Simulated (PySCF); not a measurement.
# C4H7AlO2: excited-state calculation

C4H7AlO2, computed with TDDFT PBE0/def2-SVPD, vertical, gas phase, core orbitals frozen in the response (PySCF 2.14.0).

The geometry comes from this level: GFN2-xTB.

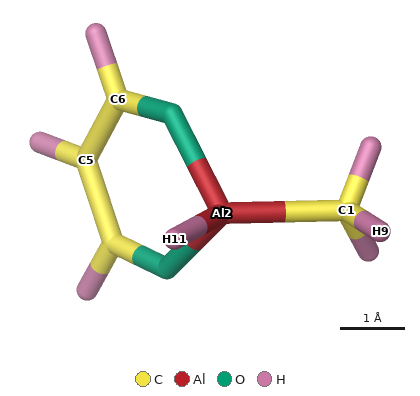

Figure 1. The input geometry (stick view, seen at a tilt; atoms are numbered from 1 in the order of the input). Sticks mark near contacts. Bond lengths as drawn: Al–C 1.99 Å, Al–H 1.54 Å, Al–O 1.84 Å, C–C 1.39 Å, C–H 1.08 to 1.10 Å and C–O 1.26 Å.

Input file
```
{"job": {"kind": "uv", "xc": "PBE0", "basis": "def2-SVPD", "nstates": 6, "ntriplets": 2}, "charge": 0, "multiplicity": 1}
C      2.512285    -0.137990    -0.352549
Al     0.917671     0.045648     0.824256
O     -0.349499    -1.240318     0.465700
C     -1.533777    -1.140593     0.042164
C     -2.143838     0.053264    -0.320369
C     -1.432217     1.241159    -0.217171
O     -0.241299     1.328486     0.190176
H      2.535434    -1.066264    -0.934339
H      3.430527    -0.128554     0.239974
H      2.612754     0.674833    -1.080737
H      0.884334     0.207069     2.354206
H     -2.109148    -2.072179    -0.045073
H     -3.157658     0.057331    -0.678654
H     -1.926248     2.177637    -0.509751
```

The first line tells a small driver script what to run in PySCF; the rest is the geometry in Å.

Launched with:
```bash
OMP_NUM_THREADS=1 python <driver script> task.json out
```

What the program printed
```
coarse grid: 12480 points
cycle   1  E = -548.5833437723  dE =  9.721e-01  |g| = 9.085e-01  |ddm| = 5.581e+00
cycle   2  E = -548.1806075414  dE =  4.027e-01  |g| = 1.691e+00  |ddm| = 3.733e+00
cycle   3  E = -548.7432644663  dE = -5.627e-01  |g| = 2.048e-01  |ddm| = 2.830e+00
cycle   4  E = -548.7530996887  dE = -9.835e-03  |g| = 6.053e-02  |ddm| = 4.200e-01
cycle   5  E = -548.7539804630  dE = -8.808e-04  |g| = 1.057e-02  |ddm| = 1.033e-01
cycle   6  E = -548.7540073907  dE = -2.693e-05  |g| = 2.521e-03  |ddm| = 2.434e-02
cycle   7  E = -548.7540088175  dE = -1.427e-06  |g| = 4.489e-04  |ddm| = 4.550e-03
final grid: 116744 points
cycle   8  E = -548.8405781825  dE = -1.233e-05  |g| = 1.121e-02  |ddm| = 1.242e-01
cycle   9  E = -548.8405266769  dE =  5.151e-05  |g| = 1.955e-02  |ddm| = 4.234e-02
cycle  10  E = -548.8406032825  dE = -7.661e-05  |g| = 1.865e-03  |ddm| = 2.921e-02
cycle  11  E = -548.8406041259  dE = -8.434e-07  |g| = 1.692e-04  |ddm| = 2.685e-03
cycle  12  E = -548.8406041328  dE = -6.885e-09  |g| = 6.640e-05  |ddm| = 4.490e-04
cycle  13  E = -548.8406041339  dE = -1.138e-09  |g| = 1.505e-05  |ddm| = 1.376e-04
cycle  14  E = -548.8406041339  dE = -4.047e-11  |g| = 8.835e-06  |ddm| = 3.643e-05
```

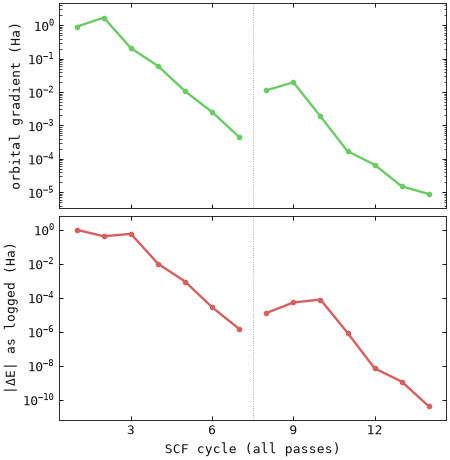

Figure 2. Convergence of the self-consistent field: orbital gradient and size of the energy change against the SCF cycle. The dotted line marks the change from a coarse to the final integration grid. The first 7 cycles use a coarse grid, the final grid takes over at cycle 8, and the field converges after 14 cycles in all.

```
converged SCF energy = -548.8406041339

Static polarisability (au): isotropic 78.649, principal 63.507 81.462 90.977

Singlet excitations
state   eV       nm        f      main configurations
  1   3.8369    323.1   0.01674   H->L 0.97
  2   4.3003    288.3   0.00117   H-2->L 0.99
  3   5.2186    237.6   0.11769   H-1->L 0.85, H-3->L 0.11
  4   5.4734    226.5   0.04396   H-3->L 0.81, H-1->L 0.10
  5   6.1702    200.9   0.00249   H-4->L 0.85
  6   6.5619    188.9   0.01359   H->L+1 0.96

Triplet excitations (Tamm-Dancoff, eV): 2.8626 3.9246
```

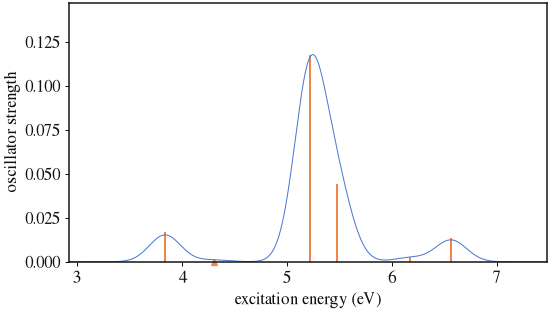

Figure 3. Computed excitations as sticks (degenerate states added up, dark ones marked on the axis), with a Gaussian envelope of 0.35 eV full width at half maximum, scaled to the tallest. Of the 6 states the lowest lies at 3.84 eV (f = 0.017); the strongest line is at 5.22 eV, or 238 nm (f = 0.118).

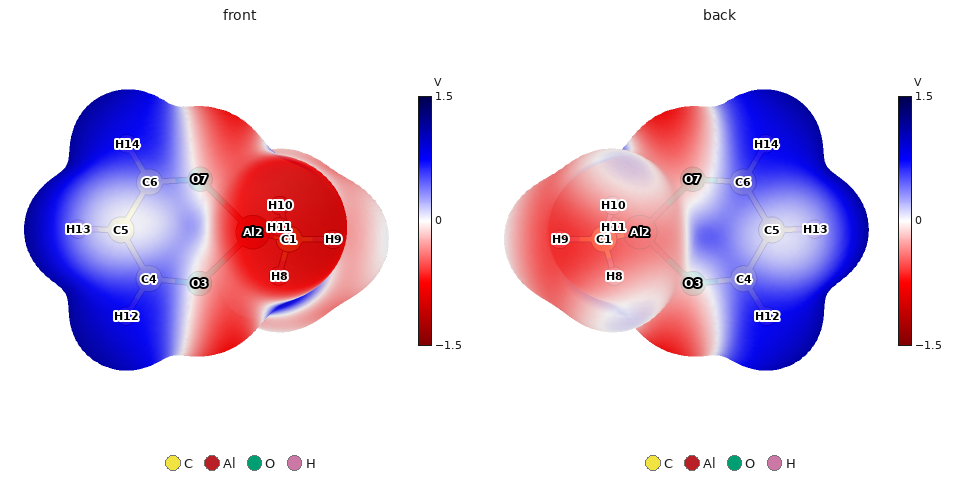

Figure 4. The molecular electrostatic potential painted on the density surface at 0.001 e/bohr³, seen at a tilt and from behind; the colour scale runs from red (negative) to blue (positive). A positive charge is drawn to the negative regions and a negative charge to the positive ones. Its dipole moment is 3.73 D.

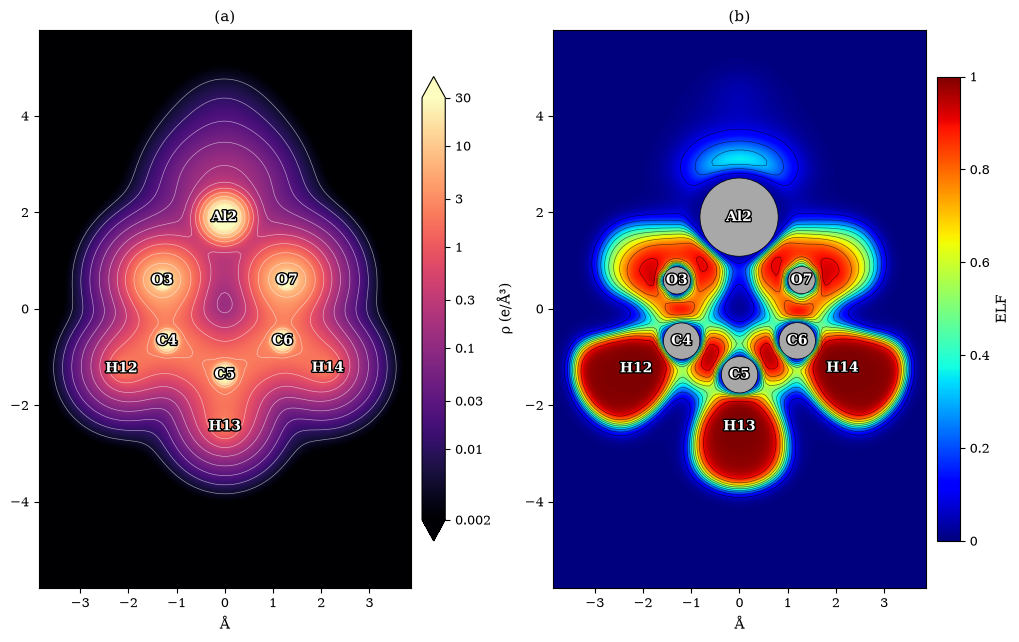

Figure 5. (a) total electron density; (b) ELF on the plane of atoms C5, C6 and H14. Grey discs, where drawn, cover atomic cores. Atoms in the plane: Al, O, C and H. C–H (1.08 Å): ρ is about 2 e/Å³ halfway; the ELF climbs to about 1 towards the hydrogen, as it does in any bond to H; a covalent bond by its length.

Results in brief

| quantity | value |
| --- | --- |
| outcome | converged |
| total energy | −548.840604 hartree |
| HOMO | −7.15 eV |
| LUMO | −2.35 eV |
| dipole moment | 3.73 D |
| mean polarisability | 78.65 a.u. |
| lowest singlet excitation | 3.84 eV |
| hardware | 1 CPU thread, shared host |
| wall time | 50 s |
| peak memory | 0.89 GiB |

Hardware: one thread of Arm Neoverse N1. The machine was shared with other jobs.
